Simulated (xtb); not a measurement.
# One shape, several levels: CH3BI2 (SMILES CB(I)I)

We compute a comparison of 3 runs (GFN-FF, GFN2-xTB, GFN0-xTB) of CH3BI2. 

Program for the calculation: xtb 6.7.1.

5 further runs of the same task are left out: 1 that didn't finish, 4 set aside as unsound or not needed.

## Step 1: The system as given

CH3BI2 has 7 atoms, charge 0, and is taken as a singlet. As SMILES, `CB(I)I`. The shape was relaxed beforehand at GFN2-xTB.

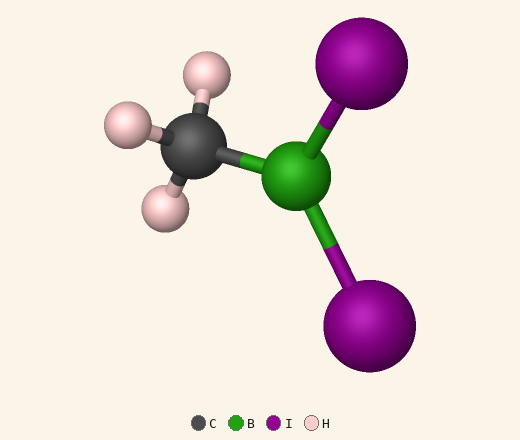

Viewed from a chosen angle; carbon dark grey, boron green, iodine purple, hydrogen pink.

## Step 2: Energy and gradient at GFN-FF (run 1)

File coord:

```
$coord
      0.093273102059      1.488956787567      0.017457289939  c
     -0.114566536032     -1.469632448217     -0.062003803875  b
      2.907154670124     -3.675128028815      1.329528153337  i
     -3.349307119586     -3.263283006941     -1.546211709691  i
      0.389370509075      2.165577005942      1.946434915900  h
     -1.550673353072      2.474902495830     -0.732329344528  h
      1.740399966258      2.150107707886     -1.039235984977  h
$end
```

Run with:

```
$ xtb coord --grad --gfnff > run.log 2> xtb.err
```

What it wrote:

```text
* xtb version 6.7.1
[...]
         ::                     SUMMARY                     ::
         :::::::::::::::::::::::::::::::::::::::::::::::::::::
         :: total energy              -0.671578699797 Eh    ::
         :: gradient norm              0.032237650240 Eh/a0 ::
         ::.................................................::
         :: bond energy               -0.700352986798 Eh    ::
         :: angle energy               0.000676309672 Eh    ::
         :: torsion energy             0.000210348255 Eh    ::
         :: repulsion energy           0.035234663942 Eh    ::
         :: electrostat energy        -0.003092481646 Eh    ::
         :: dispersion energy         -0.004135291772 Eh    ::
         :: HB energy                  0.000000000000 Eh    ::
         :: XB energy                  0.000000000000 Eh    ::
         :: bonded atm energy         -0.000119261449 Eh    ::
         :: external energy            0.000000000000 Eh    ::
         :: add. restraining           0.000000000000 Eh    ::
         :: total charge               0.000000000000 e     ::
[...]
molecular dipole:
                 x           y           z       tot (Debye)
 q only:        0.032       0.377       0.013       0.961
           -------------------------------------------------
          | TOTAL ENERGY               -0.671578699797 Eh   |
          | GRADIENT NORM               0.032237650240 Eh/α |
           -------------------------------------------------
########################################################################
[WARNING] Runtime exception occurred
-1- gfnff_setup: Could not read topology file.
########################################################################
[...]
```

Standard error:

```text
normal termination of xtb
```

Run time: 0.014 s. Hardware: 1 thread of Arm Neoverse V1, shared host.

## Step 3: Energy and forces at GFN2-xTB (run 2)

File .CHRG:

```
0
```

File .UHF:

```
0
```

File start.xyz:

```xyz
7
CH3BI2
C      0.04936     0.78792     0.00924
B     -0.06063    -0.77770    -0.03281
I      1.53840    -1.94479     0.70356
I     -1.77238    -1.72686    -0.81822
H      0.20605     1.14597     1.03001
H     -0.82058     1.30966    -0.38753
H      0.92098     1.13779    -0.54994
```

Run with:

```
$ xtb start.xyz --gfn 2 --json --grad | tee out.txt
```

What it wrote:

```text
* xtb version 6.7.1
[...]
          :  # basis functions                  31          :
[...]
          :  # electrons                        24          :
[...]
          :  Hamiltonian                  GFN2-xTB          :
[...]
          :  net charge                          0          :
          :  unpaired electrons                  0          :
[...]
   *** convergence criteria satisfied after 15 iterations ***
[...]
         ::                     SUMMARY                     ::
         :::::::::::::::::::::::::::::::::::::::::::::::::::::
         :: total energy             -12.585028491805 Eh    ::
         :: gradient norm              0.000352777297 Eh/a0 ::
         :: HOMO-LUMO gap              3.679548243928 eV    ::
         ::.................................................::
         :: SCC energy               -12.666435909167 Eh    ::
         :: -> isotropic ES            0.029837484565 Eh    ::
         :: -> anisotropic ES          0.002844009827 Eh    ::
         :: -> anisotropic XC         -0.005635303406 Eh    ::
         :: -> dispersion             -0.005237646187 Eh    ::
         :: repulsion energy           0.081407417362 Eh    ::
         :: add. restraining           0.000000000000 Eh    ::
         :: total charge              -0.000000000000 e     ::
         :::::::::::::::::::::::::::::::::::::::::::::::::::::
[...]
        12        2.0000           -0.4239766             -11.5370 (HOMO)
        13                         -0.2887557              -7.8574 (LUMO)
[...]
     #   Z          covCN         q      C6AA      α(0)
     1   6          3.760    -0.190    24.286     7.025
     2   5          2.676     0.340    16.611     6.851
     3  53          1.277    -0.159   383.818    33.819
     4  53          1.268    -0.154   383.430    33.802
     5   1          0.924     0.059     2.210     2.325
     6   1          0.925     0.045     2.382     2.413
     7   1          0.924     0.059     2.207     2.323
[...]
molecular dipole:
                 x           y           z       tot (Debye)
 q only:        0.053       0.672       0.022
   full:        0.096       1.477       0.041       3.764
molecular quadrupole (traceless):
[...]
          | TOTAL ENERGY              -12.585028491805 Eh   |
          | GRADIENT NORM               0.000352777297 Eh/α |
          | HOMO-LUMO GAP               3.679548243928 eV   |
           -------------------------------------------------
[...]
```

Standard error:

```text
normal termination of xtb
```

It took 0.026 s on 1 thread of Arm Neoverse V1, shared host.

## Step 4: Energy and forces at GFN0-xTB (run 3)

File input.inp:

```
$chrg 0
$spin 0
$end
```

coord is that of step 2.

Run with:

```
$ xtb coord -I input.inp --gfn 0 --grad | tee xtb.out
```

What it wrote:

```text
* xtb version 6.7.1
[...]
          :  # basis functions                  34          :
[...]
          :  # electrons                        24          :
[...]
 Zeroth order Hamiltonian       ...        0 min,  0.000 sec ( 16.491%)
[...]
         ::                     SUMMARY                     ::
         :::::::::::::::::::::::::::::::::::::::::::::::::::::
         :: total energy             -12.165884454386 Eh    ::
         :: gradient norm              0.038120946563 Eh/a0 ::
         :: HOMO-LUMO gap              4.365752892975 eV    ::
         ::.................................................::
         :: H0 energy                -12.234383111777 Eh    ::
         :: repulsion energy           0.103671979744 Eh    ::
         :: electrostat energy        -0.020742966363 Eh    ::
         :: -> Gsolv                   0.000000000000 Eh    ::
         ::    -> Gsasa                0.000000000000 Eh    ::
         ::    -> Gshift               0.000000000000 Eh    ::
         :: dispersion energy         -0.001902748124 Eh    ::
         :: short-range corr.         -0.012527607867 Eh    ::
         :: add. restraining           0.000000000000 Eh    ::
         :: total charge               0.000000000000 e     ::
         :::::::::::::::::::::::::::::::::::::::::::::::::::::
[...]
        12        2.0000           -0.4167367             -11.3400 (HOMO)
        13                         -0.2562982              -6.9742 (LUMO)
[...]
     #   Z          covCN         q      C6AA      α(0)
     1   6          3.760    -0.297    29.840     7.881
     2   5          2.676     0.082    34.505     9.614
     3  53          1.277    -0.115   378.993    33.627
     4  53          1.268    -0.115   378.962    33.626
     5   1          0.924     0.148     1.408     1.856
     6   1          0.925     0.150     1.389     1.843
     7   1          0.924     0.148     1.408     1.856
[...]
          | TOTAL ENERGY              -12.165884454386 Eh   |
          | GRADIENT NORM               0.038120946563 Eh/α |
          | HOMO-LUMO GAP               4.365752892975 eV   |
           -------------------------------------------------
[...]
```

Standard error:

```text
normal termination of xtb
```

Wall time 0.022 s (1 thread of Arm Neoverse V1, shared host).

## Step 5: Overview of the runs

```csv
run,level,energy (Eh),dipole moment (D),dispersion energy (kJ/mol),largest force (eV/Å),wall time
1,GFN-FF,-0.671579,0.96,-10.86,0.956,0.014 s
2,GFN2-xTB,-12.585028,3.76,-13.75,0.011,0.026 s
3,GFN0-xTB,-12.165884,3.32,-5.00,1.082,0.022 s
```

## Step 6: Results

| quantity | value |
| --- | --- |
| run 3: total energy | -12.16588 Eh |
| run 3: dipole moment | 3.32 D |
| run 3: HOMO energy | -11.34 eV |
| run 3: LUMO energy | -6.97 eV |
| run 3: HOMO–LUMO gap | 4.37 eV |
| run 3: dispersion energy | -5.00 kJ/mol |
| run 3: largest force on an atom | 1.082 eV/Å |
| run 3: mean polarisability (D4 model) | 90.3 bohr³ |

The dipole moment (its size) runs from 0.96 D (GFN-FF) to 3.76 D (GFN2-xTB). Force-field and semi-empirical energies have zeros of their own, so their totals don't compare. All runs together took 0.062 s, the longest 0.026 s.
